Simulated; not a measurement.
**Molecular dynamics of C2H8N2Si (part 1 of 3)**

System: C2H8N2Si.
Method: RKS PBE/def2-mTZVP.

It belongs to a series of runs on one base structure; here: dynamics from the highest image of the converged band. Figures and captions count atoms from 1; the log counts them from 0 in places.

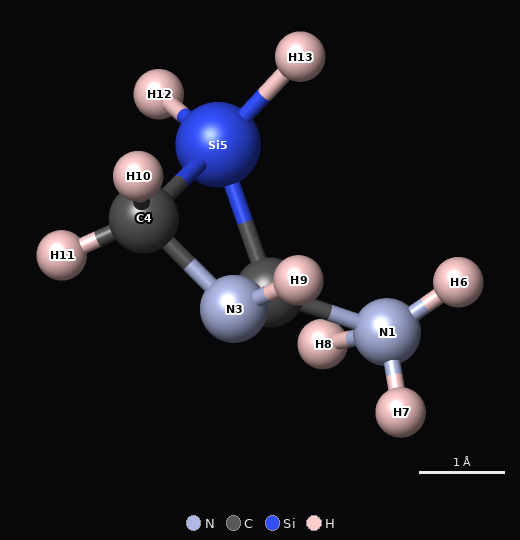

**Figure 1.** The input geometry (ball-and-stick view, seen at a tilt; atoms are numbered from 1 in the order of the input). Bond lengths as drawn: C–H 1.10 Å, C–N 1.49 to 1.52 Å, C–Si 1.86 to 1.92 Å, H–N 1.02 to 1.15 Å and H–Si 1.51 to 1.52 Å.

### Input
```yaml
crystal:
  periodic: [false, false, false]
  atoms:
    - { symbol: "N", position_ang: [-1.971666, -0.032456, 0.248482] }
    - { symbol: C, position_ang: [-0.581583, -0.374809, -0.23522] }
    - { symbol: "N", position_ang: [0.107745, 0.672339, -1.046076] }
    - { symbol: C, position_ang: [1.528092, 0.207076, -0.78417] }
    - { symbol: Si, position_ang: [0.922233, -0.653942, 0.822551] }
    - { symbol: H, position_ang: [-2.12521, 0.554349, 1.111209] }
    - { symbol: H, position_ang: [-2.553394, 0.324289, -0.516333] }
    - { symbol: H, position_ang: [-1.832491, -1.143957, -0.016996] }
    - { symbol: H, position_ang: [0.004719, 1.585155, -0.553572] }
    - { symbol: H, position_ang: [2.237546, 1.041434, -0.718779] }
    - { symbol: H, position_ang: [1.85083, -0.47556, -1.581217] }
    - { symbol: H, position_ang: [1.355901, -2.026019, 1.273151] }
    - { symbol: H, position_ang: [1.077774, 0.2875, 2.011772] }
basis:
  gaussian: { orbitals: def2-mTZVP }
hamiltonian:
  xc: pbe
md:
  timestep: 0.5
  n_steps: 200
  ensemble: nve
  temperature: 300.0
  initial_velocities: maxwell_boltzmann
  seed: 10799
```

Hardware: 2 threads of Arm Neoverse V2, 24 GiB of memory available, shared host.

Command:
```bash
dft run input.yaml --threads 2 --pin off --max-ram 3072MiB --backend cpu --events-out ev --progress --plain --runs-dir out
```

### The program's output
```
Engine: dft, aarch64-unknown-linux-gnu
Functional definition: PBE
  parameter kappa = 0.804
  parameter beta = 0.06672455060314922
  exchange = pbe_x(kappa = kappa, mu = beta*pi^2/3)
  correlation = pbe_c(beta = beta)
1210 factors; their error is unknown
mean field evaluation 1: about -13030.5934 eV, gradient 8.6e1 eV
mean field evaluation 2: about -12920.3466 eV, gradient 2.1e2 eV
mean field evaluation 4: about -13046.0389 eV, gradient 3.2e1 eV
mean field evaluation 8: about -13048.1610 eV, gradient 3.3e-1 eV
mean field evaluation 16: about -13048.1152 eV, gradient 2.2e-3 eV
mean field -13048.11517941 eV, -479.5093885132 hartree, gradient 2.3e-5 eV, S^2 0.000000; 0 other end points of the search recorded, 0 dependent functions left out
the calculation of the forces begins
reference -13048.11522447 eV, -479.5093901692 hartree; 24, 24 occupied and 98, 98 virtual orbitals, 1210 factors
md step     0: t =     0.00 fs  T =   300.0 K  F+E_penalty+E_count = -13048.11517941 eV  E_kin = 0.426558 eV  conserved = -13047.68862141 eV  (31 SCF iters)
these checks for a lower state are left out or cut short: starts, cluster_reference, orbital_swaps, neighbouring_geometries, increment
1210 factors; their error is unknown
mean field -13048.10598153 eV, -479.5090504973 hartree, gradient 7.2e-6 eV, S^2 0.000000; 0 other end points of the search recorded, 0 dependent functions left out
the calculation of the forces begins
reference -13048.10602652 eV, -479.5090521506 hartree; 24, 24 occupied and 98, 98 virtual orbitals, 1210 factors
md step     1: t =     0.50 fs  T =   293.6 K  F+E_penalty+E_count = -13048.10598153 eV  E_kin = 0.417457 eV  conserved = -13047.68852453 eV  (34 SCF iters)
[... from here on the SCF iterations and repeated set-up lines of each step are left out, up to the last step ...]
md step     2: t =     1.00 fs  T =   276.6 K  F+E_penalty+E_count = -13048.08146008 eV  E_kin = 0.393355 eV  conserved = -13047.68810550 eV  (33 SCF iters)
md step     3: t =     1.50 fs  T =   253.8 K  F+E_penalty+E_count = -13048.04838948 eV  E_kin = 0.360913 eV  conserved = -13047.68747647 eV  (34 SCF iters)
md step     4: t =     2.00 fs  T =   231.9 K  F+E_penalty+E_count = -13048.01666560 eV  E_kin = 0.329794 eV  conserved = -13047.68687126 eV  (33 SCF iters)
md step     5: t =     2.50 fs  T =   217.4 K  F+E_penalty+E_count = -13047.99571754 eV  E_kin = 0.309179 eV  conserved = -13047.68653839 eV  (34 SCF iters)
md step     6: t =     3.00 fs  T =   213.9 K  F+E_penalty+E_count = -13047.99076856 eV  E_kin = 0.304175 eV  conserved = -13047.68659362 eV  (33 SCF iters)
md step     7: t =     3.50 fs  T =   220.9 K  F+E_penalty+E_count = -13048.00109906 eV  E_kin = 0.314150 eV  conserved = -13047.68694859 eV  (32 SCF iters)
md step     8: t =     4.00 fs  T =   234.9 K  F+E_penalty+E_count = -13048.02133988 eV  E_kin = 0.333960 eV  conserved = -13047.68738000 eV  (33 SCF iters)
md step     9: t =     4.50 fs  T =   251.2 K  F+E_penalty+E_count = -13048.04481197 eV  E_kin = 0.357138 eV  conserved = -13047.68767443 eV  (33 SCF iters)
md step    10: t =     5.00 fs  T =   266.6 K  F+E_penalty+E_count = -13048.06680733 eV  E_kin = 0.379075 eV  conserved = -13047.68773217 eV  (33 SCF iters)
md step    11: t =     5.50 fs  T =   280.4 K  F+E_penalty+E_count = -13048.08623589 eV  E_kin = 0.398658 eV  conserved = -13047.68757787 eV  (32 SCF iters)
md step    12: t =     6.00 fs  T =   294.0 K  F+E_penalty+E_count = -13048.10539049 eV  E_kin = 0.418080 eV  conserved = -13047.68731021 eV  (32 SCF iters)
md step    13: t =     6.50 fs  T =   310.5 K  F+E_penalty+E_count = -13048.12851953 eV  E_kin = 0.441476 eV  conserved = -13047.68704392 eV  (33 SCF iters)
md step    14: t =     7.00 fs  T =   332.8 K  F+E_penalty+E_count = -13048.16006944 eV  E_kin = 0.473195 eV  conserved = -13047.68687407 eV  (34 SCF iters)
md step    15: t =     7.50 fs  T =   363.1 K  F+E_penalty+E_count = -13048.20317247 eV  E_kin = 0.516310 eV  conserved = -13047.68686249 eV  (33 SCF iters)
md step    16: t =     8.00 fs  T =   402.0 K  F+E_penalty+E_count = -13048.25862239 eV  E_kin = 0.571586 eV  conserved = -13047.68703676 eV  (34 SCF iters)
md step    17: t =     8.50 fs  T =   448.0 K  F+E_penalty+E_count = -13048.32438001 eV  E_kin = 0.636987 eV  conserved = -13047.68739308 eV  (32 SCF iters)
md step    18: t =     9.00 fs  T =   497.7 K  F+E_penalty+E_count = -13048.39558544 eV  E_kin = 0.707688 eV  conserved = -13047.68789782 eV  (46 SCF iters)
md step    19: t =     9.50 fs  T =   546.2 K  F+E_penalty+E_count = -13048.46506051 eV  E_kin = 0.776573 eV  conserved = -13047.68848798 eV  (32 SCF iters)
md step    20: t =    10.00 fs  T =   587.4 K  F+E_penalty+E_count = -13048.52429477 eV  E_kin = 0.835222 eV  conserved = -13047.68907243 eV  (33 SCF iters)
md step    21: t =    10.50 fs  T =   615.6 K  F+E_penalty+E_count = -13048.56488828 eV  E_kin = 0.875351 eV  conserved = -13047.68953712 eV  (34 SCF iters)
md step    22: t =    11.00 fs  T =   626.4 K  F+E_penalty+E_count = -13048.58034596 eV  E_kin = 0.890585 eV  conserved = -13047.68976145 eV  (33 SCF iters)
md step    23: t =    11.50 fs  T =   617.7 K  F+E_penalty+E_count = -13048.56793550 eV  E_kin = 0.878283 eV  conserved = -13047.68965289 eV  (33 SCF iters)
md step    24: t =    12.00 fs  T =   591.4 K  F+E_penalty+E_count = -13048.53005588 eV  E_kin = 0.840860 eV  conserved = -13047.68919566 eV  (33 SCF iters)
md step    25: t =    12.50 fs  T =   552.7 K  F+E_penalty+E_count = -13048.47437869 eV  E_kin = 0.785887 eV  conserved = -13047.68849189 eV  (33 SCF iters)
md step    26: t =    13.00 fs  T =   509.5 K  F+E_penalty+E_count = -13048.41219183 eV  E_kin = 0.724438 eV  conserved = -13047.68775377 eV  (33 SCF iters)
md step    27: t =    13.50 fs  T =   469.7 K  F+E_penalty+E_count = -13048.35512240 eV  E_kin = 0.667899 eV  conserved = -13047.68722382 eV  (33 SCF iters)
md step    28: t =    14.00 fs  T =   439.2 K  F+E_penalty+E_count = -13048.31147107 eV  E_kin = 0.624419 eV  conserved = -13047.68705174 eV  (34 SCF iters)
md step    29: t =    14.50 fs  T =   419.7 K  F+E_penalty+E_count = -13048.28396360 eV  E_kin = 0.596747 eV  conserved = -13047.68721635 eV  (34 SCF iters)
md step    30: t =    15.00 fs  T =   409.7 K  F+E_penalty+E_count = -13048.27005942 eV  E_kin = 0.582504 eV  conserved = -13047.68755537 eV  (33 SCF iters)
md step    31: t =    15.50 fs  T =   405.5 K  F+E_penalty+E_count = -13048.26438049 eV  E_kin = 0.576501 eV  conserved = -13047.68787910 eV  (34 SCF iters)
md step    32: t =    16.00 fs  T =   403.4 K  F+E_penalty+E_count = -13048.26161172 eV  E_kin = 0.573538 eV  conserved = -13047.68807401 eV  (34 SCF iters)
md step    33: t =    16.50 fs  T =   401.0 K  F+E_penalty+E_count = -13048.25833702 eV  E_kin = 0.570208 eV  conserved = -13047.68812916 eV  (34 SCF iters)
md step    34: t =    17.00 fs  T =   397.5 K  F+E_penalty+E_count = -13048.25335411 eV  E_kin = 0.565258 eV  conserved = -13047.68809601 eV  (34 SCF iters)
md step    35: t =    17.50 fs  T =   393.1 K  F+E_penalty+E_count = -13048.24700605 eV  E_kin = 0.558976 eV  conserved = -13047.68802980 eV  (34 SCF iters)
md step    36: t =    18.00 fs  T =   388.5 K  F+E_penalty+E_count = -13048.24037807 eV  E_kin = 0.552425 eV  conserved = -13047.68795302 eV  (33 SCF iters)
md step    37: t =    18.50 fs  T =   384.7 K  F+E_penalty+E_count = -13048.23491298 eV  E_kin = 0.547057 eV  conserved = -13047.68785582 eV  (33 SCF iters)
md step    38: t =    19.00 fs  T =   383.1 K  F+E_penalty+E_count = -13048.23245508 eV  E_kin = 0.544727 eV  conserved = -13047.68772796 eV  (33 SCF iters)
md step    39: t =    19.50 fs  T =   385.2 K  F+E_penalty+E_count = -13048.23525826 eV  E_kin = 0.547655 eV  conserved = -13047.68760282 eV  (32 SCF iters)
md step    40: t =    20.00 fs  T =   392.3 K  F+E_penalty+E_count = -13048.24535831 eV  E_kin = 0.557786 eV  conserved = -13047.68757182 eV  (34 SCF iters)
md step    41: t =    20.50 fs  T =   404.7 K  F+E_penalty+E_count = -13048.26316319 eV  E_kin = 0.575426 eV  conserved = -13047.68773669 eV  (34 SCF iters)
md step    42: t =    21.00 fs  T =   420.5 K  F+E_penalty+E_count = -13048.28600754 eV  E_kin = 0.597890 eV  conserved = -13047.68811780 eV  (34 SCF iters)
md step    43: t =    21.50 fs  T =   435.6 K  F+E_penalty+E_count = -13048.30799515 eV  E_kin = 0.619399 eV  conserved = -13047.68859606 eV  (34 SCF iters)
md step    44: t =    22.00 fs  T =   445.2 K  F+E_penalty+E_count = -13048.32191509 eV  E_kin = 0.632962 eV  conserved = -13047.68895290 eV  (34 SCF iters)
md step    45: t =    22.50 fs  T =   445.6 K  F+E_penalty+E_count = -13048.32259313 eV  E_kin = 0.633607 eV  conserved = -13047.68898610 eV  (34 SCF iters)
md step    46: t =    23.00 fs  T =   437.0 K  F+E_penalty+E_count = -13048.30993471 eV  E_kin = 0.621310 eV  conserved = -13047.68862519 eV  (33 SCF iters)
md step    47: t =    23.50 fs  T =   423.4 K  F+E_penalty+E_count = -13048.28993422 eV  E_kin = 0.601951 eV  conserved = -13047.68798348 eV  (34 SCF iters)
md step    48: t =    24.00 fs  T =   411.8 K  F+E_penalty+E_count = -13048.27287019 eV  E_kin = 0.585544 eV  conserved = -13047.68732599 eV  (33 SCF iters)
md step    49: t =    24.50 fs  T =   409.5 K  F+E_penalty+E_count = -13048.26921656 eV  E_kin = 0.582263 eV  conserved = -13047.68695334 eV  (32 SCF iters)
md step    50: t =    25.00 fs  T =   420.6 K  F+E_penalty+E_count = -13048.28506839 eV  E_kin = 0.598026 eV  conserved = -13047.68704220 eV  (33 SCF iters)
md step    51: t =    25.50 fs  T =   444.4 K  F+E_penalty+E_count = -13048.31945767 eV  E_kin = 0.631917 eV  conserved = -13047.68754073 eV  (33 SCF iters)
md step    52: t =    26.00 fs  T =   476.0 K  F+E_penalty+E_count = -13048.36507805 eV  E_kin = 0.676873 eV  conserved = -13047.68820531 eV  (31 SCF iters)
md step    53: t =    26.50 fs  T =   508.6 K  F+E_penalty+E_count = -13048.41187546 eV  E_kin = 0.723117 eV  conserved = -13047.68875849 eV  (31 SCF iters)
md step    54: t =    27.00 fs  T =   536.0 K  F+E_penalty+E_count = -13048.45120352 eV  E_kin = 0.762155 eV  conserved = -13047.68904889 eV  (32 SCF iters)
md step    55: t =    27.50 fs  T =   555.0 K  F+E_penalty+E_count = -13048.47820048 eV  E_kin = 0.789103 eV  conserved = -13047.68909773 eV  (32 SCF iters)
md step    56: t =    28.00 fs  T =   564.5 K  F+E_penalty+E_count = -13048.49167350 eV  E_kin = 0.802662 eV  conserved = -13047.68901133 eV  (32 SCF iters)
md step    57: t =    28.50 fs  T =   565.4 K  F+E_penalty+E_count = -13048.49270483 eV  E_kin = 0.803855 eV  conserved = -13047.68884976 eV  (32 SCF iters)
md step    58: t =    29.00 fs  T =   559.3 K  F+E_penalty+E_count = -13048.48380358 eV  E_kin = 0.795215 eV  conserved = -13047.68858854 eV  (31 SCF iters)
md step    59: t =    29.50 fs  T =   549.2 K  F+E_penalty+E_count = -13048.46910560 eV  E_kin = 0.780886 eV  conserved = -13047.68821921 eV  (31 SCF iters)
md step    60: t =    30.00 fs  T =   539.0 K  F+E_penalty+E_count = -13048.45424392 eV  E_kin = 0.766383 eV  conserved = -13047.68786124 eV  (32 SCF iters)
md step    61: t =    30.50 fs  T =   532.2 K  F+E_penalty+E_count = -13048.44443099 eV  E_kin = 0.756711 eV  conserved = -13047.68771964 eV  (31 SCF iters)
md step    62: t =    31.00 fs  T =   530.0 K  F+E_penalty+E_count = -13048.44144512 eV  E_kin = 0.753539 eV  conserved = -13047.68790640 eV  (32 SCF iters)
md step    63: t =    31.50 fs  T =   530.1 K  F+E_penalty+E_count = -13048.44204694 eV  E_kin = 0.753721 eV  conserved = -13047.68832636 eV  (31 SCF iters)
md step    64: t =    32.00 fs  T =   528.0 K  F+E_penalty+E_count = -13048.43943501 eV  E_kin = 0.750686 eV  conserved = -13047.68874884 eV  (31 SCF iters)
md step    65: t =    32.50 fs  T =   518.9 K  F+E_penalty+E_count = -13048.42675234 eV  E_kin = 0.737788 eV  conserved = -13047.68896419 eV  (31 SCF iters)
md step    66: t =    33.00 fs  T =   500.4 K  F+E_penalty+E_count = -13048.40037332 eV  E_kin = 0.711499 eV  conserved = -13047.68887386 eV  (32 SCF iters)
md step    67: t =    33.50 fs  T =   473.4 K  F+E_penalty+E_count = -13048.36154570 eV  E_kin = 0.673058 eV  conserved = -13047.68848783 eV  (32 SCF iters)
md step    68: t =    34.00 fs  T =   442.0 K  F+E_penalty+E_count = -13048.31628871 eV  E_kin = 0.628392 eV  conserved = -13047.68789643 eV  (33 SCF iters)
md step    69: t =    34.50 fs  T =   412.6 K  F+E_penalty+E_count = -13048.27392969 eV  E_kin = 0.586674 eV  conserved = -13047.68725573 eV  (34 SCF iters)
md step    70: t =    35.00 fs  T =   392.3 K  F+E_penalty+E_count = -13048.24455959 eV  E_kin = 0.557790 eV  conserved = -13047.68676913 eV  (34 SCF iters)
md step    71: t =    35.50 fs  T =   386.2 K  F+E_penalty+E_count = -13048.23579916 eV  E_kin = 0.549170 eV  conserved = -13047.68662902 eV  (33 SCF iters)
md step    72: t =    36.00 fs  T =   395.9 K  F+E_penalty+E_count = -13048.24982770 eV  E_kin = 0.562903 eV  conserved = -13047.68692444 eV  (32 SCF iters)
md step    73: t =    36.50 fs  T =   418.1 K  F+E_penalty+E_count = -13048.28204766 eV  E_kin = 0.594469 eV  conserved = -13047.68757862 eV  (33 SCF iters)
md step    74: t =    37.00 fs  T =   445.8 K  F+E_penalty+E_count = -13048.32229020 eV  E_kin = 0.633919 eV  conserved = -13047.68837078 eV  (32 SCF iters)
md step    75: t =    37.50 fs  T =   470.6 K  F+E_penalty+E_count = -13048.35820786 eV  E_kin = 0.669173 eV  conserved = -13047.68903437 eV  (33 SCF iters)
md step    76: t =    38.00 fs  T =   485.3 K  F+E_penalty+E_count = -13048.37940939 eV  E_kin = 0.690051 eV  conserved = -13047.68935847 eV  (33 SCF iters)
md step    77: t =    38.50 fs  T =   486.4 K  F+E_penalty+E_count = -13048.38078979 eV  E_kin = 0.691546 eV  conserved = -13047.68924335 eV  (33 SCF iters)
md step    78: t =    39.00 fs  T =   475.0 K  F+E_penalty+E_count = -13048.36411283 eV  E_kin = 0.675388 eV  conserved = -13047.68872460 eV  (33 SCF iters)
md step    79: t =    39.50 fs  T =   456.8 K  F+E_penalty+E_count = -13048.33743076 eV  E_kin = 0.649451 eV  conserved = -13047.68797956 eV  (32 SCF iters)
md step    80: t =    40.00 fs  T =   439.6 K  F+E_penalty+E_count = -13048.31228271 eV  E_kin = 0.624991 eV  conserved = -13047.68729202 eV  (31 SCF iters)
md step    81: t =    40.50 fs  T =   430.7 K  F+E_penalty+E_count = -13048.29931471 eV  E_kin = 0.612376 eV  conserved = -13047.68693826 eV  (32 SCF iters)
md step    82: t =    41.00 fs  T =   434.0 K  F+E_penalty+E_count = -13048.30407556 eV  E_kin = 0.617035 eV  conserved = -13047.68704098 eV  (31 SCF iters)
md step    83: t =    41.50 fs  T =   448.4 K  F+E_penalty+E_count = -13048.32513891 eV  E_kin = 0.637631 eV  conserved = -13047.68750812 eV  (32 SCF iters)
md step    84: t =    42.00 fs  T =   469.3 K  F+E_penalty+E_count = -13048.35542951 eV  E_kin = 0.667314 eV  conserved = -13047.68811535 eV  (32 SCF iters)
md step    85: t =    42.50 fs  T =   490.2 K  F+E_penalty+E_count = -13048.38557506 eV  E_kin = 0.696926 eV  conserved = -13047.68864865 eV  (32 SCF iters)
md step    86: t =    43.00 fs  T =   505.1 K  F+E_penalty+E_count = -13048.40720641 eV  E_kin = 0.718218 eV  conserved = -13047.68898822 eV  (32 SCF iters)
md step    87: t =    43.50 fs  T =   510.5 K  F+E_penalty+E_count = -13048.41490951 eV  E_kin = 0.725806 eV  conserved = -13047.68910301 eV  (45 SCF iters)
md step    88: t =    44.00 fs  T =   504.8 K  F+E_penalty+E_count = -13048.40680517 eV  E_kin = 0.717796 eV  conserved = -13047.68900922 eV  (31 SCF iters)
md step    89: t =    44.50 fs  T =   489.2 K  F+E_penalty+E_count = -13048.38433575 eV  E_kin = 0.695595 eV  conserved = -13047.68874062 eV  (32 SCF iters)
md step    90: t =    45.00 fs  T =   466.5 K  F+E_penalty+E_count = -13048.35170245 eV  E_kin = 0.663354 eV  conserved = -13047.68834813 eV  (33 SCF iters)
md step    91: t =    45.50 fs  T =   441.0 K  F+E_penalty+E_count = -13048.31499576 eV  E_kin = 0.627082 eV  conserved = -13047.68791406 eV  (34 SCF iters)
md step    92: t =    46.00 fs  T =   417.3 K  F+E_penalty+E_count = -13048.28084307 eV  E_kin = 0.593287 eV  conserved = -13047.68755655 eV  (34 SCF iters)
md step    93: t =    46.50 fs  T =   398.9 K  F+E_penalty+E_count = -13048.25455326 eV  E_kin = 0.567152 eV  conserved = -13047.68740090 eV  (34 SCF iters)
md step    94: t =    47.00 fs  T =   387.3 K  F+E_penalty+E_count = -13048.23823818 eV  E_kin = 0.550726 eV  conserved = -13047.68751235 eV  (34 SCF iters)
md step    95: t =    47.50 fs  T =   381.2 K  F+E_penalty+E_count = -13048.22990834 eV  E_kin = 0.542077 eV  conserved = -13047.68783127 eV  (34 SCF iters)
md step    96: t =    48.00 fs  T =   377.2 K  F+E_penalty+E_count = -13048.22445282 eV  E_kin = 0.536276 eV  conserved = -13047.68817661 eV  (34 SCF iters)
md step    97: t =    48.50 fs  T =   371.4 K  F+E_penalty+E_count = -13048.21637804 eV  E_kin = 0.528030 eV  conserved = -13047.68834773 eV  (34 SCF iters)
md step    98: t =    49.00 fs  T =   361.9 K  F+E_penalty+E_count = -13048.20278326 eV  E_kin = 0.514522 eV  conserved = -13047.68826167 eV  (34 SCF iters)
md step    99: t =    49.50 fs  T =   349.2 K  F+E_penalty+E_count = -13048.18458667 eV  E_kin = 0.496576 eV  conserved = -13047.68801027 eV  (34 SCF iters)
md step   100: t =    50.00 fs  T =   335.8 K  F+E_penalty+E_count = -13048.16520177 eV  E_kin = 0.477425 eV  conserved = -13047.68777650 eV  (34 SCF iters)
md step   101: t =    50.50 fs  T =   323.7 K  F+E_penalty+E_count = -13048.14788531 eV  E_kin = 0.460206 eV  conserved = -13047.68767903 eV  (33 SCF iters)
md step   102: t =    51.00 fs  T =   313.9 K  F+E_penalty+E_count = -13048.13398656 eV  E_kin = 0.446296 eV  conserved = -13047.68769075 eV  (33 SCF iters)
md step   103: t =    51.50 fs  T =   306.3 K  F+E_penalty+E_count = -13048.12328124 eV  E_kin = 0.435584 eV  conserved = -13047.68769753 eV  (33 SCF iters)
md step   104: t =    52.00 fs  T =   301.0 K  F+E_penalty+E_count = -13048.11559683 eV  E_kin = 0.427982 eV  conserved = -13047.68761511 eV  (33 SCF iters)
```

Time and hardware: the PBE/def2-mTZVP dynamics run behind this (13 atoms in its input) took 8.2 min of wall time on 2 threads of Arm Neoverse V2. The machine was shared, and the program was a development build.
